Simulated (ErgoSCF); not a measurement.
# SbH2 (SMILES [SbH2]): UHF/STO-3G

Aim: the energy difference between two shapes of SbH2 at UHF/STO-3G, from 2 runs. 

The calculation is run with ErgoSCF 3.8.

1 further run of the same task is left out (it didn't finish).

### 1 The system as given

The species is SbH2 (3 atoms), meant as a doublet with charge 0. As SMILES, `[SbH2]`. The coordinates come from a PBE0-D4/def2-TZVP relaxation.

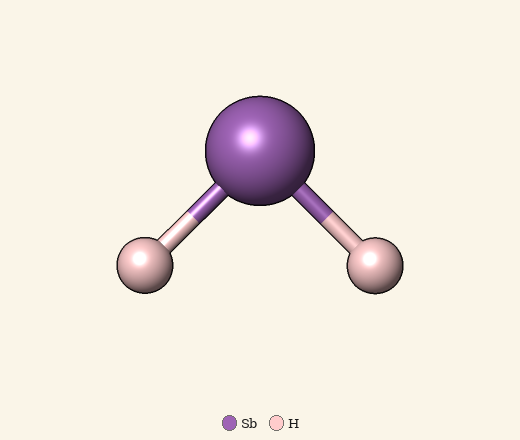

Viewed from a chosen angle; antimony purple, hydrogen pink.

### 2 A single-point energy at UHF/STO-3G

run.inp reads:

```
set_nthreads(1)
molecule_inline Angstrom
Sb     0.659800    -0.346300     0.315700
H      0.046700     1.244200     0.163200
H     -0.717300    -0.962700    -0.492100
EOF
scf.output_mulliken_pop = 1
spin_polarization = 1
basis = "STO-3G"
tmpdir = "."
scf.max_number_of_iterations = 80
run "HF"
```

The basis set STO-3G is read from a file made from the Basis Set Exchange's data (not shown).

The run is started by

```bash
$ ergo < run.inp
```

Output (excerpt; [...] marks lines left out):

```text
[...]
INSC SCF_general constructor, number of basis functions: 29
[...]
INSC Energy   1 =      -6530.37776755099
[...]
INDE PURIFICATION CONVERGED after 24 iterations
[...]
INDE PURIFICATION CONVERGED after 36 iterations
[...]
INDE PURIFICATION CONVERGED after 27 iterations
[...]
INDE E(LUMO) - E(HOMO) <=          0.54374782933 =         14.79613227515 eV
[...]
INSC Energy  10 =      -6252.49036918060  ( diff     -0.000000000025466 )
[...]
RESC CONVERGED after  10 iterations.
RESC FINAL ENERGY:      -6252.49036918060
RESC FINAL <S2> =          0.76069309586
[...]
INSC SCF: dipole_moment_x [atomic units] =      -0.27689467
INSC SCF: dipole_moment_y [atomic units] =       0.13553153
INSC SCF: dipole_moment_z [atomic units] =      -0.13360499
[...]
```

Run time: 3.3 s. Hardware: 1 thread of Arm Neoverse V2, shared host; peak memory 0.26 GiB.

### 3 The distorted shape at the same level

ergo.in reads:

```
set_nthreads("env")
molecule_inline Angstrom
Sb 0.647507 -0.346325 0.350768
H  0.031157 1.193376 0.154267
H  -0.728578 -0.961062 -0.512831
EOF
charge = 0
scf.output_mulliken_pop = 1
scf.max_number_of_iterations = 80
basis = "STO-3G"
tmpdir = "."
spin_polarization = 1
run "HF"
```

The basis set STO-3G is read from a file made from the Basis Set Exchange's data (not shown).

The run is started by

```bash
$ ergo < ergo.in
```

Output (excerpt; [...] marks lines left out):

```text
[...]
INSC SCF_general constructor, number of basis functions: 29
[...]
INSC Energy   1 =      -6530.40331147902
[...]
INDE PURIFICATION CONVERGED after 24 iterations
[...]
INDE PURIFICATION CONVERGED after 35 iterations
[...]
INDE PURIFICATION CONVERGED after 26 iterations
[...]
INDE E(LUMO) - E(HOMO) <=          0.49794598404 =         13.54980056606 eV
[...]
INSC Energy  11 =      -6252.49007556116  ( diff     -0.000000000063665 )
[...]
RESC CONVERGED after  11 iterations.
RESC FINAL ENERGY:      -6252.49007556116
RESC FINAL <S2> =          0.76077658813
[...]
INSC SCF: dipole_moment_x [atomic units] =      -0.25316546
INSC SCF: dipole_moment_y [atomic units] =       0.14085873
INSC SCF: dipole_moment_z [atomic units] =      -0.13225375
[...]
```

Run time: 3.6 s. Hardware: 1 thread of Arm Neoverse V2, shared host; peak memory 0.26 GiB.

### 4 What came out

Level: UHF/STO-3G.

| quantity | value |
| --- | --- |
| first shape: total energy | -6252.49037 Eh |
| first shape: dipole moment | 0.85 D |
| first shape: ⟨S²⟩ | 0.761 |
| distorted shape: total energy | -6252.49008 Eh |
| distorted shape: dipole moment | 0.81 D |
| distorted shape: ⟨S²⟩ | 0.761 |
| energy change with the atoms displaced | 0.008 eV |

**Reading.** With the atoms displaced the energy rises by 0.01 eV (0.2 kcal/mol). The first shape isn't relaxed at this level, so the change isn't measured from a minimum. The minimal basis adds a large error of its own. Relativity is left out (first shape) although the molecule holds a heavy atom. Relativity is left out (distorted shape) although the molecule holds a heavy atom.
